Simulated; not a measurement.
**Geometry relaxation of CuO (part 1 of 2)**

CuO (2 atoms in the cell), computed with DFT, PBE, PAW with the program's default frozen-core files, scalar-relativistic, no spin polarisation.

The structure was built on a prototype by a generator; it need not be a known phase. It belongs to a series of runs on one base structure; here: cell and atoms relaxed from a first guess. Figures and captions count atoms from 1; the log counts them from 0 in places.

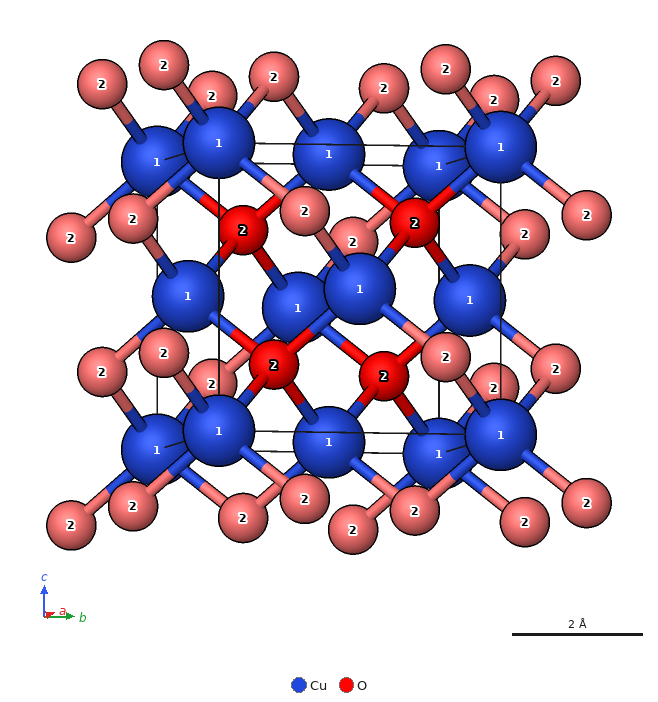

Fig. 1: The starting structure (ball-and-stick view of the cell 4 times as large as that of the calculation, set on its symmetry axes, seen at an oblique angle; neighbours outside the cell are drawn fainter; atoms are numbered from 1 in the order of the input). Near neighbours in the crystal (not all of them lie inside the picture): Cu has 4 O at 1.93 Å; O has 4 Cu at 1.93 Å.

Input file:
```yaml
crystal:
  lattice:
    - [0.0, 2.2322827293, 2.2322827293]
    - [2.2322827293, 0.0, 2.2322827293]
    - [2.2322827293, 2.2322827293, 0.0]
  atoms:
    - { symbol: Cu, position: [0.0, 0.0, 0.0] }
    - { symbol: O, position: [0.25, 0.25, 0.25] }
kpoints:
  mp_grid: { grid: [16, 16, 16] }
scf:
  occupations: { method: fermi_dirac, width: 0.05 }
hamiltonian:
  xc: pbe
  pseudopotentials: { kind: paw }
output:
  forces: true
  stress: true
relax:
  f_tol: 0.005
  max_steps: 80
  cell: {}
```

Hardware: 1 thread of Arm Neoverse V2, 24 GiB of memory available, shared host.

Command:
```bash
dft run input.yaml --threads 1 --pin off --max-ram 2048MiB --backend cpu --events-out ev --progress --plain --runs-dir out
```

Output:
```
Engine: dft, aarch64-unknown-linux-gnu
Pseudopotentials: kind: paw
Pseudopotential: Cu, paw, valence charge 19, recommended cutoff 420 eV (normal), Cu.paw
Pseudopotential: O, paw, valence charge 6, recommended cutoff 420 eV (normal), O.paw
Functional definition: PBE
  parameter kappa = 0.804
  parameter beta = 0.06672455060314922
  exchange = pbe_x(kappa = kappa, mu = beta*pi^2/3)
  correlation = pbe_c(beta = beta)
Crystal: 2 atoms, lattice volume = 22.247 Å³
Basis set: ecut = 420 eV, 411 PW (Γ), exchange–correlation on 48×48×48 points (8 copies of the dense FFT grid, shifted against one another)
Bands: 17, of which v1, the nominal top of the filled ones, is band 13 counted from 1 (12 counted from 0)
Symmetry: 24 space group operations
Space group: F-43m (ITA 216), of the structure as read, at distance tolerance 2.8e-5 Å
k-points: 145 of 4096 (time reversal used)
Non-local potential: Cu, projectors of the file, l = 0: 3, l = 1: 2, l = 2: 3, l = 3: 1
Non-local potential: O, projectors of the file, l = 0: 2, l = 1: 2, l = 2: 1
PAW form: soft (Blöchl's): semilocal exchange-correlation on the pseudo side does not see the compensation charge
PAW one-centre angular grid: Cu, 590 points (default); XC on 64 Gauss nodes
PAW one-centre angular grid: O, 110 points (default); XC on 64 Gauss nodes
Initial density: superposition of atomic densities (neutral atoms: chi_scale 0, normalization atom), corrected by the library's trained network
Initial wavefunctions: pseudopotential atomic-orbital guess
Functional: x = pbe(κ = 0.804, μ = 0.2195149727645171), c = pbe(β = 0.06672455060314922)
SCF iter   1: F=—  HF=-7190.963971 eV  |F-HF|=—  |Δ(HF+E_count)|=         —  Δρ=5.74e-3  dr2=7.15e-3  ethr=1.77e-3  ⟨swp⟩=5.9  Hψ=11091  notcnv=0
preconditioner: auto → LDOS  [metal: Δε(μ)=0.014 eV  Ē_g=14.263 eV  σ=0.050 eV  W_gap=0.07  n_scr=8 (ndim 8)  ℏωp=32.5 eV  f_vac=0.068  D(μ)=2.42/eV (n_scr^D=26)  β→1.0]
SCF iter   2: F=—  HF=-7190.963971 eV  |F-HF|=—  |Δ(HF+E_count)|=   3.55e-7  Δρ=4.73e-3  dr2=3.64e-3  ethr=2.86e-5  ⟨swp⟩=2.6  Hψ=4912  notcnv=0
SCF iter   3: F=—  HF=-7190.963734 eV  |F-HF|=—  |Δ(HF+E_count)|=   2.37e-4  Δρ=2.54e-3  dr2=1.04e-3  ethr=1.46e-5  ⟨swp⟩=2.2  Hψ=3809  notcnv=0
SCF iter   4: F=—  HF=-7190.963481 eV  |F-HF|=—  |Δ(HF+E_count)|=   2.53e-4  Δρ=2.22e-3  dr2=7.38e-4  ethr=4.17e-6  ⟨swp⟩=2.1  Hψ=4218  notcnv=0
SCF iter   5: F=—  HF=-7190.963359 eV  |F-HF|=—  |Δ(HF+E_count)|=   1.22e-4  Δρ=6.44e-4  dr2=6.08e-5  ethr=2.95e-6  ⟨swp⟩=2.0  Hψ=3064  notcnv=0
SCF iter   6: F=—  HF=-7190.963340 eV  |F-HF|=—  |Δ(HF+E_count)|=   1.98e-5  Δρ=8.26e-5  dr2=9.65e-7  ethr=2.43e-7  ⟨swp⟩=2.0  Hψ=3065  notcnv=0
SCF iter   7: F=-7190.963340 eV  HF=-7190.963340 eV  |F-HF|=1.30e-9  |Δ(HF+E_count)|=   8.71e-8  Δρ=5.43e-6  dr2=3.26e-9  ethr=4.00e-10  ⟨swp⟩=3.0  Hψ=8995  notcnv=0
SCF 1 converged in 7 iterations: F = -7190.963340 eV  dr2 = 3.26e-9
  greatest PAW one-centre occupation: 1.000 electrons in one spin orbital (limit 2), on the Cu atom at site 0 (counted from 0), in its partial waves of l = 0
relax step   1: F+E_penalty+E_count = -7190.96333958 eV  Δ(F+E_penalty+E_count) = +0.000e0 eV  max|allowed force component| = 8.558e-17 eV/Å  Δτ_max = 0.0000 Å  P = +5.953 GPa  Ω = 22.247 Å³  (7 SCF iters, dr2 threshold 1.00e-7 eV, accepted)
Crystal: 2 atoms, lattice volume = 22.636 Å³
Basis set: ecut = 420 eV, 459 PW (Γ), exchange–correlation on 48×48×48 points (8 copies of the dense FFT grid, shifted against one another)
Initial density: handed on by an earlier stage of this run
Initial wavefunctions: those handed on with the density
iter 1 solved again at ethr=9.21e-6 eV; its pass at ethr=3.10e-3 eV (dr2=2.30e-3 eV) is discarded
SCF iter   1: F=—  HF=-7190.973119 eV  |F-HF|=—  |Δ(HF+E_count)|=         —  Δρ=3.70e-3  dr2=2.28e-3  ethr=9.21e-6  ⟨swp⟩=1.0  Hψ=14166  notcnv=0
preconditioner: auto → LDOS  [metal: Δε(μ)=0.005 eV  Ē_g=14.141 eV  σ=0.050 eV  W_gap=0.03  n_scr=8 (ndim 8)  ℏωp=32.2 eV  f_vac=0.071  D(μ)=2.46/eV (n_scr^D=26)  β→1.0]
SCF iter   2: F=—  HF=-7190.972891 eV  |F-HF|=—  |Δ(HF+E_count)|=   2.27e-4  Δρ=2.43e-3  dr2=1.12e-3  ethr=9.13e-6  ⟨swp⟩=1.0  Hψ=2465  notcnv=0
SCF iter   3: F=—  HF=-7190.972774 eV  |F-HF|=—  |Δ(HF+E_count)|=   1.17e-4  Δρ=8.84e-4  dr2=1.06e-4  ethr=4.49e-6  ⟨swp⟩=2.0  Hψ=3139  notcnv=0
SCF iter   4: F=—  HF=-7190.972737 eV  |F-HF|=—  |Δ(HF+E_count)|=   3.74e-5  Δρ=1.01e-3  dr2=1.52e-4  ethr=4.26e-7  ⟨swp⟩=2.0  Hψ=4279  notcnv=0
SCF iter   5: F=—  HF=-7190.972717 eV  |F-HF|=—  |Δ(HF+E_count)|=   1.99e-5  Δρ=5.52e-4  dr2=4.88e-5  ethr=4.26e-7  ⟨swp⟩=1.0  Hψ=2465  notcnv=0
SCF iter   6: F=—  HF=-7190.972708 eV  |F-HF|=—  |Δ(HF+E_count)|=   9.02e-6  Δρ=1.10e-4  dr2=1.90e-6  ethr=1.95e-7  ⟨swp⟩=2.1  Hψ=3033  notcnv=0
SCF iter   7: F=-7190.972708 eV  HF=-7190.972708 eV  |F-HF|=2.68e-8  |Δ(HF+E_count)|=   3.71e-7  Δρ=1.17e-5  dr2=2.20e-8  ethr=8.00e-10  ⟨swp⟩=3.0  Hψ=8672  notcnv=0
SCF 2 converged in 7 iterations: F = -7190.972708 eV  dr2 = 2.20e-8
relax step   2: F+E_penalty+E_count = -7190.97270754 eV  Δ(F+E_penalty+E_count) = -9.368e-3 eV  max|allowed force component| = 5.551e-17 eV/Å  Δτ_max = 0.0000 Å  P = +3.100 GPa  Ω = 22.636 Å³  energy of the carried Pulay correction = -1.556e-3 eV  (7 SCF iters, dr2 threshold 2.00e-7 eV, accepted)
Crystal: 2 atoms, lattice volume = 23.073 Å³
iter 1 solved again at ethr=1.11e-5 eV; its pass at ethr=3.10e-3 eV (dr2=2.77e-3 eV) is discarded
SCF iter   1: F=—  HF=-7190.975865 eV  |F-HF|=—  |Δ(HF+E_count)|=         —  Δρ=4.03e-3  dr2=2.75e-3  ethr=1.11e-5  ⟨swp⟩=1.0  Hψ=14191  notcnv=0
preconditioner: auto → LDOS  [metal: Δε(μ)=0.008 eV  Ē_g=13.988 eV  σ=0.050 eV  W_gap=0.04  n_scr=8 (ndim 8)  ℏωp=31.9 eV  f_vac=0.078  D(μ)=2.52/eV (n_scr^D=26)  β→1.0]
SCF iter   2: F=—  HF=-7190.975597 eV  |F-HF|=—  |Δ(HF+E_count)|=   2.68e-4  Δρ=2.63e-3  dr2=1.36e-3  ethr=1.10e-5  ⟨swp⟩=1.0  Hψ=2465  notcnv=0
SCF iter   3: F=—  HF=-7190.975425 eV  |F-HF|=—  |Δ(HF+E_count)|=   1.72e-4  Δρ=6.39e-4  dr2=6.59e-5  ethr=5.45e-6  ⟨swp⟩=2.0  Hψ=3073  notcnv=0
SCF iter   4: F=—  HF=-7190.975439 eV  |F-HF|=—  |Δ(HF+E_count)|=   1.40e-5  Δρ=1.30e-3  dr2=2.36e-4  ethr=2.64e-7  ⟨swp⟩=2.0  Hψ=4324  notcnv=0
SCF iter   5: F=—  HF=-7190.975382 eV  |F-HF|=—  |Δ(HF+E_count)|=   5.74e-5  Δρ=2.14e-4  dr2=8.33e-6  ethr=2.64e-7  ⟨swp⟩=2.1  Hψ=4187  notcnv=0
SCF iter   6: F=-7190.975380 eV  HF=-7190.975380 eV  |F-HF|=3.26e-8  |Δ(HF+E_count)|=   1.16e-6  Δρ=1.68e-5  dr2=5.40e-8  ethr=8.00e-10  ⟨swp⟩=3.1  Hψ=9870  notcnv=0
SCF 3 converged in 6 iterations: F = -7190.975380 eV  dr2 = 5.40e-8
relax step   3: F+E_penalty+E_count = -7190.97538045 eV  Δ(F+E_penalty+E_count) = -2.673e-3 eV  max|allowed force component| = 4.857e-17 eV/Å  Δτ_max = 0.0000 Å  P = +0.165 GPa  Ω = 23.073 Å³  energy of the carried Pulay correction = -3.277e-3 eV  (6 SCF iters, dr2 threshold 2.00e-7 eV, accepted)
Crystal: 2 atoms, lattice volume = 23.098 Å³
iter 1 solved again at ethr=2.91e-8 eV; its pass at ethr=3.10e-3 eV (dr2=7.27e-6 eV) is discarded
SCF iter   1: F=—  HF=-7190.975310 eV  |F-HF|=—  |Δ(HF+E_count)|=         —  Δρ=2.12e-4  dr2=7.44e-6  ethr=2.91e-8  ⟨swp⟩=2.5  Hψ=13580  notcnv=0
preconditioner: auto → LDOS  [metal: Δε(μ)=0.009 eV  Ē_g=13.968 eV  σ=0.050 eV  W_gap=0.05  n_scr=8 (ndim 8)  ℏωp=31.9 eV  f_vac=0.079  D(μ)=2.54/eV (n_scr^D=26)  β→1.0]
SCF iter   2: F=—  HF=-7190.975297 eV  |F-HF|=—  |Δ(HF+E_count)|=   1.32e-5  Δρ=1.37e-4  dr2=3.78e-6  ethr=2.91e-8  ⟨swp⟩=1.0  Hψ=2465  notcnv=0
SCF iter   3: F=—  HF=-7190.975296 eV  |F-HF|=—  |Δ(HF+E_count)|=   5.59e-7  Δρ=2.52e-5  dr2=1.28e-7  ethr=1.51e-8  ⟨swp⟩=1.3  Hψ=2680  notcnv=0
SCF iter   4: F=—  HF=-7190.975296 eV  |F-HF|=—  |Δ(HF+E_count)|=   7.56e-8  Δρ=4.65e-5  dr2=3.17e-7  ethr=2.72e-10  ⟨swp⟩=4.0  Hψ=8103  notcnv=0
SCF iter   5: F=-7190.975296 eV  HF=-7190.975296 eV  |F-HF|=1.39e-8  |Δ(HF+E_count)|=   6.91e-8  Δρ=9.27e-6  dr2=1.22e-8  ethr=2.72e-10  ⟨swp⟩=2.1  Hψ=8991  notcnv=0
SCF 4 converged in 5 iterations: F = -7190.975296 eV  dr2 = 1.22e-8
relax step   4: F+E_penalty+E_count = -7190.97529632 eV  Δ(F+E_penalty+E_count) = +8.413e-5 eV  max|allowed force component| = 5.862e-17 eV/Å  Δτ_max = 0.0000 Å  P = +0.007 GPa  Ω = 23.098 Å³  energy of the carried Pulay correction = -3.374e-3 eV  (5 SCF iters, dr2 threshold 6.79e-8 eV, accepted)
Initial wavefunctions: pseudopotential atomic-orbital guess (no wavefunctions were taken with the density)
iter 1 solved again at ethr=7.45e-8 eV; its pass at ethr=3.10e-3 eV (dr2=1.86e-5 eV) is discarded
SCF iter   1: F=—  HF=-7190.977570 eV  |F-HF|=—  |Δ(HF+E_count)|=         —  Δρ=8.83e-4  dr2=8.49e-6  ethr=7.45e-8  ⟨swp⟩=3.0  Hψ=18086  notcnv=0
SCF iter   2: F=—  HF=-7190.979315 eV  |F-HF|=—  |Δ(HF+E_count)|=   1.75e-3  Δρ=1.91e-4  dr2=6.11e-6  ethr=3.39e-8  ⟨swp⟩=2.0  Hψ=3682  notcnv=0
SCF iter   3: F=—  HF=-7190.979311 eV  |F-HF|=—  |Δ(HF+E_count)|=   4.55e-6  Δρ=9.07e-5  dr2=1.35e-6  ethr=2.44e-8  ⟨swp⟩=1.2  Hψ=2626  notcnv=0
SCF iter   4: F=—  HF=-7190.979313 eV  |F-HF|=—  |Δ(HF+E_count)|=   2.72e-6  Δρ=4.48e-5  dr2=4.17e-7  ethr=5.40e-9  ⟨swp⟩=2.0  Hψ=3020  notcnv=0
SCF iter   5: F=—  HF=-7190.979313 eV  |F-HF|=—  |Δ(HF+E_count)|=   2.53e-8  Δρ=5.09e-5  dr2=4.09e-7  ethr=1.67e-9  ⟨swp⟩=2.3  Hψ=3803  notcnv=0
SCF iter   6: F=—  HF=-7190.979313 eV  |F-HF|=—  |Δ(HF+E_count)|=   7.74e-8  Δρ=8.91e-6  dr2=1.39e-8  ethr=1.64e-9  ⟨swp⟩=2.4  Hψ=3098  notcnv=0
SCF iter   7: F=—  HF=-7190.979313 eV  |F-HF|=—  |Δ(HF+E_count)|=   2.12e-8  Δρ=1.76e-6  dr2=5.83e-10  ethr=5.56e-11  ⟨swp⟩=2.6  Hψ=3655  notcnv=0
SCF iter   8: F=-7190.979313 eV  HF=-7190.979313 eV  |F-HF|=4.55e-12  |Δ(HF+E_count)|=  1.14e-10  Δρ=7.14e-8  dr2=3.71e-13  ethr=1.00e-12  ⟨swp⟩=4.0  Hψ=11454  notcnv=0
SCF 5 converged in 8 iterations: F = -7190.979313 eV  dr2 = 3.71e-13
relax step   5: F+E_penalty+E_count = -7190.97931340 eV  Δ(F+E_penalty+E_count) = -4.017e-3 eV  max|allowed force component| = 6.223e-17 eV/Å  Δτ_max = 0.0000 Å  P = +0.272 GPa  Ω = 23.098 Å³  stress off target by 2.72e-1 GPa  SCF on the basis re-selected at this cell (its energy is not comparable with the rows above)  (8 SCF iters)
basis re-selected at this cell: Δ(F+E_penalty+E_count) = -4.017e-3 eV, ΔP = +0.265 GPa vs the last step (what re-selecting the basis moved, of the pressure what is left beyond the Pulay correction that the steps carried, after the strain that the cell walked since its last selection, with what the two solves' SCF thresholds leave and, on support functions, any second-order correction that the steps lacked; it is no measure of the basis error at this ecutwfc). This SCF's stress stands 2.72e-1 GPa from its target on what of the cell is left free (relax.cell.stress_tol is 5.00e-2 GPa) and its largest allowed force component is 6.22e-17 eV/Å (relax.f_tol is 5.00e-3 eV/Å): not within both, so this SCF does not close the relaxation
Crystal: 2 atoms, lattice volume = 23.142 Å³
iter 1 solved again at ethr=9.43e-8 eV; its pass at ethr=3.10e-3 eV (dr2=2.36e-5 eV) is discarded
```

Run time: the run behind this (2 atoms in its input) took 31 s on one thread of Arm Neoverse V2. The machine was shared, and the program was a development build.
